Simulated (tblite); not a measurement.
Geometry relaxation of C$_{2}$H$_{2}$I (charge +1)

C$_{2}$H$_{2}$I, charge +1, SMILES [CH+]=CI, computed with GFN2-xTB geometry optimisation, gas phase (tblite 0.8.0).

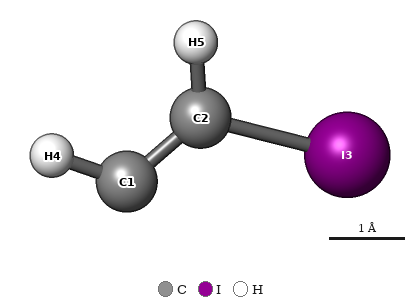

*The structure as given in the input (ball-and-stick view, seen at a tilt; atoms are numbered from 1 in the order of the input).*

## The input
```
{"job": {"kind": "relax", "xc": "GFN2-xTB", "basis": "xTB"}, "charge": 1, "multiplicity": 1}
C     -0.738800    -0.205500    -0.015000
C      0.443600     0.358200    -0.006800
I      2.251500    -0.746700    -0.136200
H     -1.640000     0.456600     0.064500
H      0.621000     1.419500     0.138600
```

The first line tells a small driver script what to run in tblite; the rest is the geometry in Å.

Launch command:
```bash
OMP_NUM_THREADS=1 python <driver script> task.json out
```

## Output
```
step      E/eV     max force
  0    -229.78975    4.910
  1    -230.15202    3.501
  2    -230.40952    3.369
  3    -230.65686    1.998
  4    -230.85742    2.097
  5    -230.89607    1.149
  6    -230.91408    0.384
  7    -230.92078    0.176
  8    -230.92149    0.105
  9    -230.92219    0.067
 10    -230.92243    0.090
 11    -230.92285    0.088
 12    -230.92344    0.111
 13    -230.92499    0.209
 14    -230.92881    0.372
 15    -230.93158    0.458
 16    -230.93547    0.270
 17    -230.93830    0.153
 18    -230.93894    0.069
 19    -230.93911    0.037
 20    -230.93921    0.036
 21    -230.93931    0.043
 22    -230.93949    0.055
 23    -230.93972    0.049
 24    -230.93987    0.028
 25    -230.93990    0.013
 26    -230.93991    0.011
 27    -230.93992    0.009
```

## Trajectory as extended XYZ (Å, eV, eV/Å), 28 frames, from step=0 to step=27
```
5
Properties=species:S:1:pos:R:3:forces:R:3 step=0 energy=-229.78975
C    -0.7388   -0.2055   -0.0150    0.9590   4.8010   0.3680
C     0.4436    0.3582   -0.0068   -1.3430  -3.8370  -0.2150
I     2.2515   -0.7467   -0.1362    0.2800   0.6100   0.0100
H    -1.6400    0.4566    0.0645   -0.0240  -1.8290  -0.1850
H     0.6210    1.4195    0.1386    0.1270   0.2540   0.0230
5
Properties=species:S:1:pos:R:3:forces:R:3 step=1 energy=-230.15202
C    -0.7251   -0.1369   -0.0097   -2.9230   1.9120   0.2370
C     0.4244    0.3034   -0.0099    3.3440  -0.2230   0.0050
I     2.2555   -0.7380   -0.1361    0.2980   0.4860   0.0070
H    -1.6403    0.4305    0.0619   -0.7600  -1.1780  -0.0980
H     0.6229    1.4231    0.1389    0.0420  -0.9970  -0.1510
5
Properties=species:S:1:pos:R:3:forces:R:3 step=2 energy=-230.40952
C    -0.7621   -0.0546   -0.0019    2.9540   0.6860  -0.0240
C     0.4640    0.2587   -0.0121   -0.0280  -0.0830   0.1120
I     2.2633   -0.7236   -0.1359    0.4870   0.1430  -0.0210
H    -1.6528    0.3918    0.0583   -3.3230   0.5460   0.1130
H     0.6249    1.4097    0.1367   -0.0900  -1.2920  -0.1800
5
Properties=species:S:1:pos:R:3:forces:R:3 step=3 energy=-230.65686
C    -0.7494    0.0082    0.0029    1.7790   0.9090   0.0310
C     0.4951    0.2307   -0.0118   -0.7960   0.3920   0.1420
I     2.2755   -0.7119   -0.1360    0.9040  -0.2010  -0.0560
H    -1.7089    0.3739    0.0575   -1.8100  -0.0150   0.0300
H     0.6249    1.3812    0.1325   -0.0780  -1.0840  -0.1470
5
Properties=species:S:1:pos:R:3:forces:R:3 step=4 energy=-230.85742
C    -0.7285    0.1640    0.0153    0.0260   0.3980   0.0400
C     0.5394    0.1868   -0.0085   -2.0610   0.3770   0.0960
I     2.3245   -0.6967   -0.1379    1.0240  -0.4740  -0.0760
H    -1.8224    0.3206    0.0543    1.0330  -0.2390  -0.0500
H     0.6242    1.3073    0.1218   -0.0220  -0.0620  -0.0110
5
Properties=species:S:1:pos:R:3:forces:R:3 step=5 energy=-230.89607
C    -0.7302    0.1459    0.0139   -1.0570   0.4460   0.0640
C     0.5161    0.2017   -0.0073    0.0270  -0.0750   0.0080
I     2.3312   -0.7040   -0.1386    0.4110  -0.1330  -0.0280
H    -1.8036    0.3267    0.0545    0.5270  -0.2790  -0.0430
H     0.6238    1.3117    0.1225    0.0920   0.0410  -0.0010
5
Properties=species:S:1:pos:R:3:forces:R:3 step=6 energy=-230.91408
C    -0.7389    0.1647    0.0157   -0.2810   0.2600   0.0310
C     0.5118    0.1960   -0.0067   -0.1200  -0.0950   0.0050
I     2.3432   -0.7057   -0.1393    0.1340  -0.0280  -0.0100
H    -1.8038    0.3200    0.0537    0.1740  -0.1660  -0.0240
H     0.6250    1.3071    0.1217    0.0920   0.0290  -0.0020
5
Properties=species:S:1:pos:R:3:forces:R:3 step=7 energy=-230.92078
C    -0.7444    0.1917    0.0182    0.1030   0.0490   0.0050
C     0.5081    0.1874   -0.0060   -0.1560  -0.0810  -0.0010
I     2.3560   -0.7056   -0.1401   -0.0930   0.0470   0.0050
H    -1.8099    0.3092    0.0526    0.0570  -0.0680  -0.0110
H     0.6275    1.2993    0.1203    0.0890   0.0530   0.0030
5
Properties=species:S:1:pos:R:3:forces:R:3 step=8 energy=-230.92149
C    -0.7448    0.1951    0.0185    0.0820   0.0230   0.0030
C     0.5065    0.1856   -0.0060   -0.0710  -0.0280   0.0020
I     2.3559   -0.7048   -0.1401   -0.0960   0.0430   0.0050
H    -1.8094    0.3070    0.0523    0.0060  -0.0530  -0.0090
H     0.6291    1.2993    0.1202    0.0790   0.0140  -0.0010
5
Properties=species:S:1:pos:R:3:forces:R:3 step=9 energy=-230.92219
C    -0.7446    0.2002    0.0191   -0.0350  -0.0090   0.0020
C     0.5047    0.1831   -0.0058    0.0420   0.0520   0.0070
I     2.3538   -0.7028   -0.1399   -0.0550   0.0170   0.0020
H    -1.8094    0.3028    0.0518   -0.0130  -0.0330  -0.0060
H     0.6328    1.2988    0.1200    0.0610  -0.0280  -0.0050
5
Properties=species:S:1:pos:R:3:forces:R:3 step=10 energy=-230.92243
C    -0.7445    0.2012    0.0192   -0.0620  -0.0160   0.0010
C     0.5043    0.1831   -0.0057    0.0500   0.0740   0.0090
I     2.3517   -0.7018   -0.1399   -0.0190  -0.0020  -0.0010
H    -1.8093    0.3010    0.0515   -0.0250  -0.0270  -0.0050
H     0.6352    1.2985    0.1199    0.0560  -0.0290  -0.0050
5
Properties=species:S:1:pos:R:3:forces:R:3 step=11 energy=-230.92285
C    -0.7449    0.2022    0.0195   -0.0840  -0.0260   0.0000
C     0.5034    0.1846   -0.0052    0.0340   0.0810   0.0090
I     2.3479   -0.7004   -0.1398    0.0390  -0.0320  -0.0050
H    -1.8095    0.2978    0.0509   -0.0420  -0.0190  -0.0030
H     0.6404    1.2980    0.1196    0.0540  -0.0030  -0.0020
5
Properties=species:S:1:pos:R:3:forces:R:3 step=12 energy=-230.92344
C    -0.7463    0.2023    0.0197   -0.0850  -0.0360  -0.0010
C     0.5019    0.1883   -0.0045    0.0020   0.0660   0.0070
I     2.3432   -0.6992   -0.1397    0.0940  -0.0590  -0.0080
H    -1.8105    0.2931    0.0501   -0.0690  -0.0140  -0.0010
H     0.6490    1.2976    0.1193    0.0580   0.0420   0.0040
5
Properties=species:S:1:pos:R:3:forces:R:3 step=13 energy=-230.92499
C    -0.7509    0.2012    0.0203   -0.0600  -0.0480  -0.0050
C     0.4970    0.1992   -0.0023   -0.0720   0.0220   0.0000
I     2.3329   -0.6974   -0.1397    0.1800  -0.1050  -0.0140
H    -1.8144    0.2811    0.0481   -0.1200  -0.0070   0.0030
H     0.6727    1.2980    0.1187    0.0720   0.1380   0.0160
5
Properties=species:S:1:pos:R:3:forces:R:3 step=14 energy=-230.92881
C    -0.7647    0.1978    0.0219    0.0540  -0.0390  -0.0100
C     0.4823    0.2293    0.0036   -0.2540  -0.0410  -0.0110
I     2.3085   -0.6947   -0.1401    0.3200  -0.1890  -0.0230
H    -1.8278    0.2480    0.0425   -0.1970  -0.0040   0.0100
H     0.7389    1.3016    0.1172    0.0780   0.2730   0.0330
5
Properties=species:S:1:pos:R:3:forces:R:3 step=15 energy=-230.93158
C    -0.7861    0.1974    0.0246    0.1870   0.0260  -0.0120
C     0.4581    0.2735    0.0124   -0.3940   0.0290  -0.0140
I     2.2782   -0.6929   -0.1411    0.3820  -0.2510  -0.0260
H    -1.8519    0.1964    0.0341   -0.1410  -0.0030   0.0190
H     0.8391    1.3077    0.1149   -0.0340   0.1990   0.0330
5
Properties=species:S:1:pos:R:3:forces:R:3 step=16 energy=-230.93547
C    -0.7807    0.2010    0.0240   -0.0210  -0.0290  -0.0120
C     0.4630    0.2615    0.0100   -0.1580  -0.0570  -0.0240
I     2.2938   -0.6965   -0.1412    0.2190  -0.1580  -0.0130
H    -1.8485    0.2103    0.0367   -0.0790  -0.0010   0.0150
H     0.8097    1.3059    0.1156    0.0380   0.2450   0.0350
5
Properties=species:S:1:pos:R:3:forces:R:3 step=17 energy=-230.93830
C    -0.7843    0.2001    0.0239   -0.0230  -0.0220  -0.0120
C     0.4585    0.2661    0.0102    0.0280  -0.0590  -0.0270
I     2.3004   -0.7020   -0.1418    0.0320  -0.0570   0.0010
H    -1.8525    0.2078    0.0367   -0.0640  -0.0110   0.0130
H     0.8152    1.3100    0.1162    0.0270   0.1490   0.0240
5
Properties=species:S:1:pos:R:3:forces:R:3 step=18 energy=-230.93894
C    -0.7861    0.1982    0.0236    0.0160  -0.0020  -0.0110
C     0.4570    0.2693    0.0101    0.0340  -0.0240  -0.0210
I     2.3016   -0.7049   -0.1420   -0.0270  -0.0230   0.0060
H    -1.8555    0.2057    0.0367   -0.0240  -0.0180   0.0110
H     0.8203    1.3138    0.1167    0.0000   0.0670   0.0150
5
Properties=species:S:1:pos:R:3:forces:R:3 step=19 energy=-230.93911
C    -0.7855    0.1963    0.0231    0.0280   0.0130  -0.0090
C     0.4581    0.2689    0.0094    0.0190   0.0030  -0.0150
I     2.3021   -0.7064   -0.1419   -0.0330  -0.0160   0.0060
H    -1.8556    0.2070    0.0373   -0.0020  -0.0230   0.0090
H     0.8183    1.3163    0.1172   -0.0120   0.0230   0.0090
5
Properties=species:S:1:pos:R:3:forces:R:3 step=20 energy=-230.93921
C    -0.7847    0.1956    0.0227    0.0060   0.0190  -0.0070
C     0.4591    0.2687    0.0087    0.0100   0.0290  -0.0090
I     2.3014   -0.7073   -0.1417   -0.0210  -0.0180   0.0040
H    -1.8556    0.2070    0.0377    0.0260  -0.0240   0.0070
H     0.8172    1.3180    0.1177   -0.0210  -0.0060   0.0050
5
Properties=species:S:1:pos:R:3:forces:R:3 step=21 energy=-230.93931
C    -0.7838    0.1951    0.0222   -0.0040   0.0240  -0.0050
C     0.4601    0.2689    0.0079    0.0010   0.0430  -0.0040
I     2.3003   -0.7084   -0.1415   -0.0060  -0.0220   0.0020
H    -1.8548    0.2069    0.0383    0.0330  -0.0240   0.0050
H     0.8155    1.3196    0.1183   -0.0240  -0.0200   0.0020
5
Properties=species:S:1:pos:R:3:forces:R:3 step=22 energy=-230.93949
C    -0.7826    0.1958    0.0212   -0.0310   0.0240  -0.0020
C     0.4612    0.2711    0.0065   -0.0060   0.0550   0.0040
I     2.2975   -0.7110   -0.1410    0.0150  -0.0260  -0.0020
H    -1.8541    0.2039    0.0391    0.0470  -0.0200   0.0010
H     0.8152    1.3224    0.1193   -0.0250  -0.0320  -0.0020
5
Properties=species:S:1:pos:R:3:forces:R:3 step=23 energy=-230.93972
C    -0.7815    0.1974    0.0198   -0.0340   0.0190   0.0020
C     0.4622    0.2751    0.0047   -0.0100   0.0460   0.0130
I     2.2939   -0.7153   -0.1404    0.0260  -0.0220  -0.0050
H    -1.8527    0.1990    0.0403    0.0370  -0.0130  -0.0040
H     0.8154    1.3259    0.1207   -0.0190  -0.0300  -0.0050
5
Properties=species:S:1:pos:R:3:forces:R:3 step=24 energy=-230.93987
C    -0.7816    0.2000    0.0189   -0.0270   0.0070   0.0040
C     0.4618    0.2799    0.0038   -0.0040   0.0210   0.0150
I     2.2911   -0.7189   -0.1401    0.0180  -0.0120  -0.0060
H    -1.8524    0.1930    0.0409    0.0220  -0.0040  -0.0070
H     0.8184    1.3281    0.1216   -0.0090  -0.0120  -0.0060
5
Properties=species:S:1:pos:R:3:forces:R:3 step=25 energy=-230.93990
C    -0.7821    0.2011    0.0188   -0.0030   0.0020   0.0040
C     0.4612    0.2814    0.0040    0.0000   0.0020   0.0130
I     2.2908   -0.7199   -0.1401    0.0040  -0.0040  -0.0050
H    -1.8522    0.1912    0.0409    0.0010  -0.0020  -0.0070
H     0.8196    1.3283    0.1216   -0.0020   0.0010  -0.0050
5
Properties=species:S:1:pos:R:3:forces:R:3 step=26 energy=-230.93991
C    -0.7824    0.2015    0.0190    0.0010  -0.0010   0.0030
C     0.4608    0.2818    0.0044    0.0020  -0.0020   0.0110
I     2.2909   -0.7198   -0.1403   -0.0020  -0.0020  -0.0040
H    -1.8525    0.1907    0.0406    0.0000  -0.0010  -0.0060
H     0.8206    1.3280    0.1214   -0.0020   0.0050  -0.0040
5
Properties=species:S:1:pos:R:3:forces:R:3 step=27 energy=-230.93992
C    -0.7826    0.2015    0.0192    0.0060  -0.0010   0.0030
C     0.4607    0.2817    0.0049    0.0030  -0.0040   0.0080
I     2.2911   -0.7198   -0.1405   -0.0050  -0.0010  -0.0030
H    -1.8526    0.1907    0.0403   -0.0030  -0.0010  -0.0050
H     0.8206    1.3279    0.1212   -0.0010   0.0060  -0.0030
```

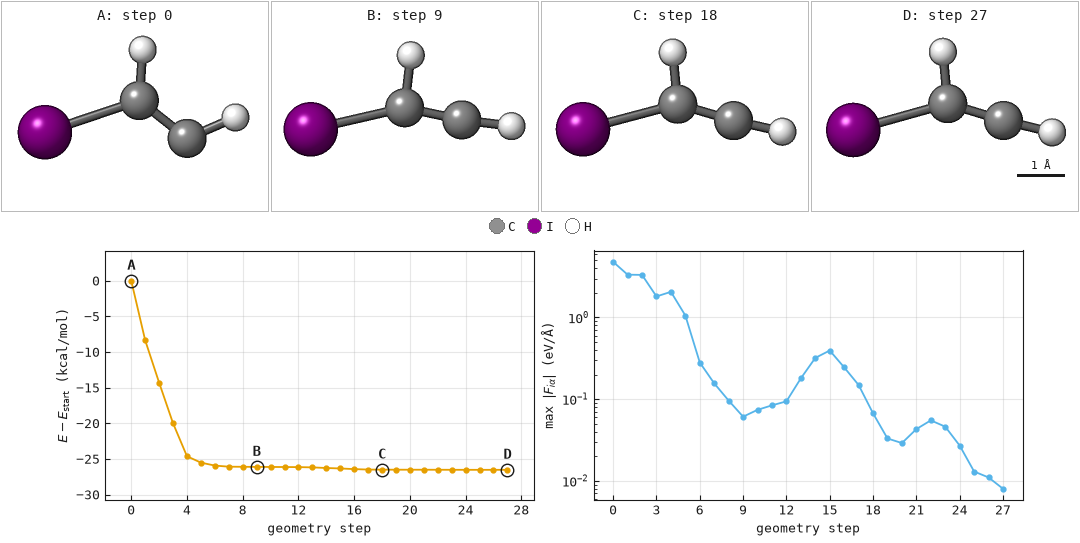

*Frames of the relaxation (ball-and-stick view, seen at an oblique angle) above the curves, on which the letters mark them (steps are counted from 0).*

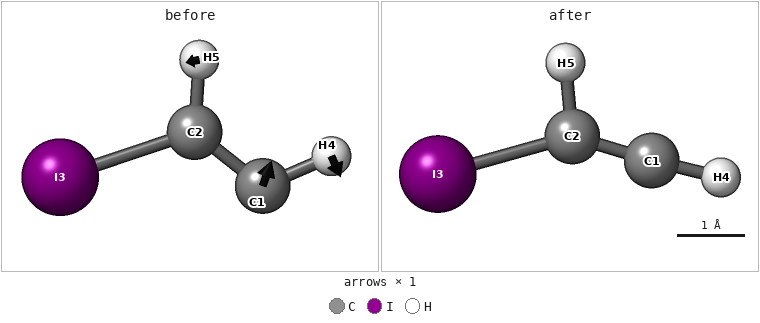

*Before (left) and after (right) the relaxation, at one scale (ball-and-stick view, seen at an oblique angle). The black arrows give the displacements, at true length.*

After 27 geometry steps the energy has fallen by 26.5 kcal/mol. The largest force component goes from 4.8 to 0.008 eV/Å. The largest move after the best rigid fit is that of C1, 0.41 Å. Largest moves by element: C 0.41 Å, H 0.35 Å, I 0.06 Å. Distances before and after: C1–C2 1.310 → 1.246 Å, C1–H4 1.121 → 1.070 Å, C2–I3 2.123 → 2.092 Å, C2–H5 1.086 → 1.112 Å. Among the angles that change: C2–C1–H4 118.1° → 176.9°, C1–C2–I3 123.0° → 147.5°, C1–C2–H5 124.7° → 112.5°. (Atoms are counted from 1 in the order of the input.)

## Results in brief

```csv
quantity,value
outcome,converged
total energy,−230.9399 eV
hardware,"1 CPU thread, shared host"
peak memory,0.5 GiB
```

A run of the GFN2-xTB geometry optimisation behind this (5 atoms in its input) took 0.06 s of wall time on one thread of Arm Neoverse V2. The machine was shared with other jobs.
